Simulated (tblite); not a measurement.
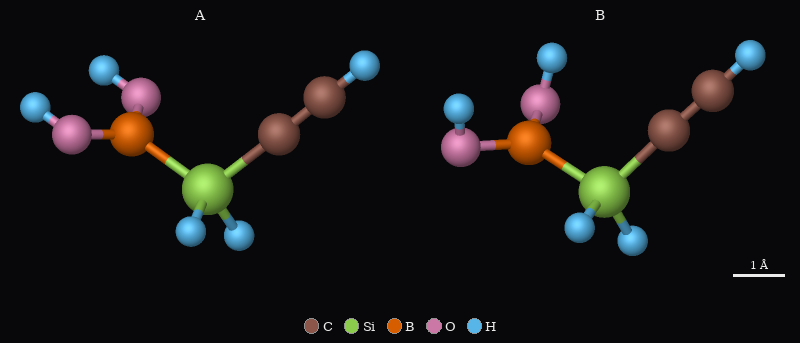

Two geometries of C$_{2}$H$_{5}$BO$_{2}$Si, drawn at one scale. One is the start of a relaxation, the other its converged end. Style: ball-and-stick. Shown at a tilt.

Computed with GFN2-xTB geometry optimisation, gas phase in tblite 0.8.0. 

Which one is relaxed?

Structure A is the relaxed one. The largest move after the best rigid fit is that of an H atom, 1.06 Å. Largest moves by element: H 1.06 Å, O 0.42 Å, C 0.30 Å, B 0.24 Å, Si 0.09 Å. Among the contacts that change: B–O 1.462 → 1.355 Å, C–Si 1.818 → 1.860 Å, H–O 0.989 → 0.961 Å, B–Si 1.954 → 1.973 Å. Among the angles between lasting bonds that change: B–O–H 104.1° → 118.2°, C–Si–H 110.0° → 104.1°, B–Si–H 109.3° → 114.8°. Among other motions, groups turn about B–O by about 90°, B–O by about 90°. The energy falls by 1.529 eV in 74 geometry steps.

Time and hardware: the GFN2-xTB geometry optimisation behind this (11 atoms in its input) needed 1.3 s of wall time on one thread of Intel Xeon at 2.5 GHz, with a peak memory of 0.18 GiB. The host was shared with other jobs, which can slow a run.
